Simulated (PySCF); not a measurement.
Molecule: Si₃H₇F, SMILES F[SiH2][SiH2][SiH3].

Simulated rotational absorption lines between 26 and 40 GHz at 5 K: rigid rotor with the equilibrium constants and dipole of one optimised conformer (PBE0-D3(BJ)/def2-SVP, PySCF 2.14.0), commonest isotopes; no centrifugal distortion, hyperfine structure, internal rotation or nuclear-spin weights; lines within 1 MHz of each other are summed.

What are the rotational constants, and what kind of rotor is it?

Answer. Rotational constants A, B, C = 4.700, 1.745, 1.366 GHz; Ray's κ = −0.77, an asymmetric top on the prolate side.

Which dipole components drive the lines?

Answer.
|μa|, |μb|, |μc| = 0.22, 1.29, 0.32 D; b-type lines carry 93 % of the intensity in this range.

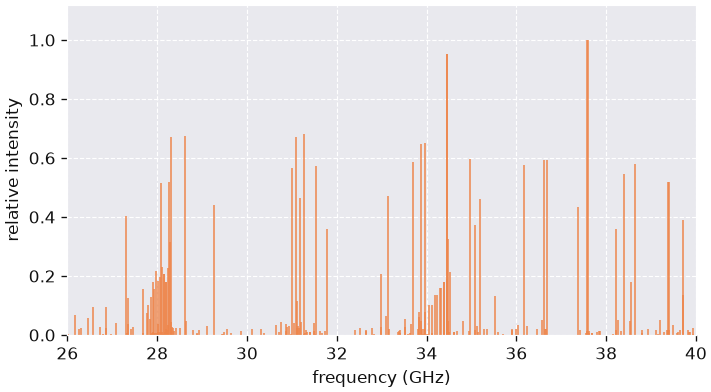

Known limits of this run: coarse grid, loose stop and no frequency check, small forces are noise and the end may be a saddle.

The PBE0-D3(BJ)/def2-SVP geometry optimisation behind this (11 atoms in its input) took 38 s on one thread of Arm Neoverse V2, with a peak memory of 0.42 GiB. The host was shared, so the time is rough.
